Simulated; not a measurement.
## Ligand exchange: C4H9F + GaH(CH3)(SH) → C4H10S + GaH(CH3)F

Species: C4H9F (1-fluorobutane) `CCCCF`, singlet; GaH(CH3)(SH), singlet; C4H10S (1-butanethiol) `CCCCS`, singlet; GaH(CH3)F, singlet. The partners trade F for SH: C–F and Ga–SH bonds give way to C–SH and Ga–F.

Shapes, held fixed at every level: PBE0-D4/def2-TZVP. Flexible molecules stand in one conformer, not always the lowest. Programs: an electronic-structure code. Electronic energies: no zero-point or thermal term.

```json
{"level": "HF/def2-SVP", "kind": "Hartree–Fock", "ΔE (kJ/mol)": "-10.5", "less CCSD(T)/def2-TZVPP": "+17.1"}
{"level": "PBE-D4/def2-TZVPP", "kind": "GGA", "ΔE (kJ/mol)": "-23.0", "less CCSD(T)/def2-TZVPP": "+4.6"}
{"level": "B2PLYP/def2-TZVPP", "kind": "double hybrid", "ΔE (kJ/mol)": "-28.3", "less CCSD(T)/def2-TZVPP": "-0.7"}
{"level": "MP2/def2-SVP", "kind": "perturbation theory", "ΔE (kJ/mol)": "-34.2", "less CCSD(T)/def2-TZVPP": "-6.6"}
{"level": "CCSD/def2-SVP", "kind": "coupled cluster or CI", "ΔE (kJ/mol)": "-25.1", "less CCSD(T)/def2-TZVPP": "+2.5"}
{"level": "CCSD/def2-TZVPP", "kind": "coupled cluster or CI", "ΔE (kJ/mol)": "-26.7", "less CCSD(T)/def2-TZVPP": "+0.9"}
{"level": "CCSD(T)/def2-TZVPP", "kind": "coupled cluster or CI", "ΔE (kJ/mol)": "-27.6", "less CCSD(T)/def2-TZVPP": "0.0"}
```

The highest level, CCSD(T)/def2-TZVPP, gives ΔE = -27.6 kJ/mol; the levels span -34.2 to -10.5. The column of differences is taken from that level and isn't an error. No measured value is set beside it here. Relativity is left out for Ga. Outer-core shells of Ga are correlated, in sets that cover them unevenly.

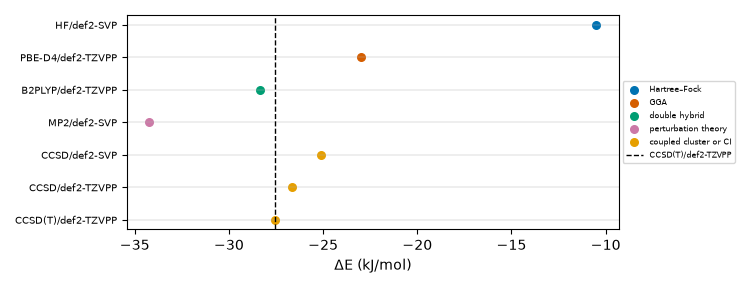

The values of the table, level by level.

Run times: 19 timed runs behind this (inputs of 7 to 15 atoms) took 1.2 s to 18 min of wall time each (median 9 s), on 2 to 4 threads of Arm Neoverse V1 (where recorded). Among them: PBE-D4/def2-TZVPP single point (4 runs, 7 to 15 atoms), 1.2 to 3.8 s each; PBE0-D4/def2-TZVP vibrational analysis (3 runs, 8 to 15 atoms), 2 to 4.7 min each. Each time covers all that its run computed. Some hosts were shared with other jobs. The program was a development build.
